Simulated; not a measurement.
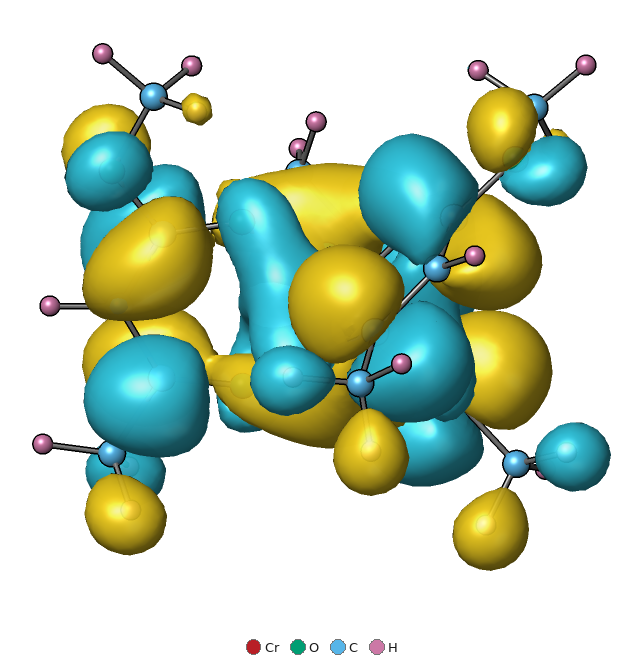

C$_{15}$H$_{21}$CrO$_{9}$ (quartet). The LUMO (β) at ±0.04 Å⁻³ᐟ² (yellow and cyan are the two phases), seen from one side.

Geometry: PBE-D4/def2-SVP.

Computed with UKS PBE0-D4/def2-TZVP.

```xyz
46

Cr   -0.1934   -0.1976    0.1988
O    -0.2488   -0.1306    2.1342
C     0.7499   -0.1362    2.9505
C     0.3642   -0.1297    4.4110
C     2.1018   -0.1501    2.5831
C     2.5272   -0.1580    1.2284
O     3.8660   -0.1668    1.0513
C     4.3266   -0.1837   -0.3015
O     1.7938   -0.1555    0.1951
H    -0.2748    0.7531    4.6187
H    -0.2526   -1.0258    4.6291
H     1.2411   -0.1161    5.0839
H     2.8810   -0.1560    3.3546
H     5.4300   -0.2098   -0.2448
H     3.9926    0.7208   -0.8505
H     3.9480   -1.0744   -0.8436
O    -2.1288   -0.2514    0.1274
C    -2.9441    0.7482    0.1279
C    -4.4050    0.3640    0.1180
C    -2.5754    2.0998    0.1403
C    -1.2203    2.5240    0.1542
O    -1.0419    3.8626    0.1610
C     0.3113    4.3217    0.1832
O    -0.1877    1.7896    0.1588
H    -4.6092   -0.2835   -0.7592
H    -4.6280   -0.2436    1.0193
H    -5.0768    1.2415    0.0929
H    -3.3461    2.8798    0.1411
H     0.2560    5.4255    0.1909
H     0.8688    3.9718   -0.7099
H     0.8441    3.9574    1.0856
O    -0.1246   -2.1330    0.2495
C    -0.1378   -2.9468   -0.7512
C    -0.1320   -4.4084   -0.3693
C    -0.1581   -2.5761   -2.1021
C    -0.1619   -1.2203   -2.5243
O    -0.1755   -1.0398   -3.8626
C    -0.1884    0.3142   -4.3196
O    -0.1513   -0.1888   -1.7883
H     0.7583   -4.6212    0.2575
H    -1.0207   -4.6245    0.2587
H    -0.1320   -5.0790   -1.2480
H    -0.1705   -3.3456   -2.8832
H    -0.2147    0.2606   -5.4231
H     0.7175    0.8598   -3.9839
H    -1.0777    0.8578   -3.9396
```

**What is the character of this orbital?**

It lies mainly on Cr1 (about 25 %), C3 (about 5 %), C18 (about 5 %), C33 (about 5 %), C21 (about 5 %), C6 (about 5 %) and C36 (about 5 %). Its energy is −1.32 eV.

Time and hardware: the PBE0-D4/def2-TZVP single point behind this (46 atoms in its input) needed 20 s of wall time on one NVIDIA H100 GPU, with 2 threads of AMD EPYC 7R13. Command: `dft run in.yaml --threads 2 --pin off --events-out ev --progress --plain --max-ram 32768MiB --backend cuda --devices 0, --max-vram 18GiB`. The host and GPU were shared with other jobs. The program was a development build.
